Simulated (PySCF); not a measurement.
# AlH6N: the cost of one run

Programs: PySCF 2.14.0, with density-fitted response routines of our own. Each step states its level of theory. These are calculated values for one molecule in the gas phase, unless marked as measured. Atoms are numbered from 0 throughout.

**1. The molecule as given**

8 atoms, charge 0, multiplicity 1; geometry from: GFN2-xTB. The atoms were then displaced at random by about 0.01 Å, so the start is not that level's minimum.

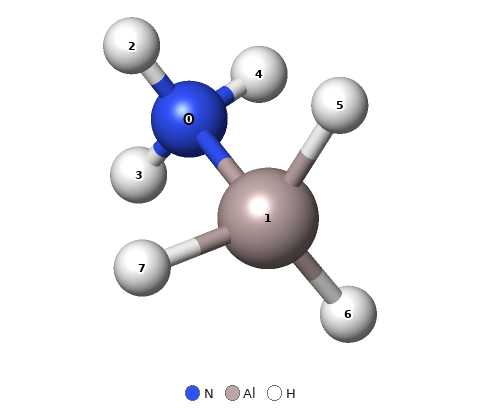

The starting geometry (nitrogen blue, aluminium light grey, hydrogen white), atoms numbered.

**2. Optimising the geometry at PBE0-D3(BJ)/def2-SVP**

Job settings and geometry (Å):

```
{"job": {"xc": "PBE0", "basis": "def2-SVP", "d3": "d3bj", "grid": 1, "shake": 0.01, "kind": "geom"}, "charge": 0, "multiplicity": 1}
N     -0.942280    -0.140990     0.021780
Al     1.068820     0.125340    -0.029160
H     -1.404330     0.525540     0.675400
H     -1.174130    -1.062040     0.288680
H     -1.369400     0.058620    -0.909350
H      1.091620     1.640270    -0.474920
H      1.408870    -0.970080    -1.101140
H      1.375970    -0.195790     1.476260
```

Started as:

```sh
OMP_NUM_THREADS=1 python probes_run.py task.json out
```

This one command runs all jobs of the session in turn.

Q: Estimate the wall time and peak memory of this first job on 1 thread of Arm Neoverse N1, shared host.

About 10 s, with a peak of 0.29 GiB.
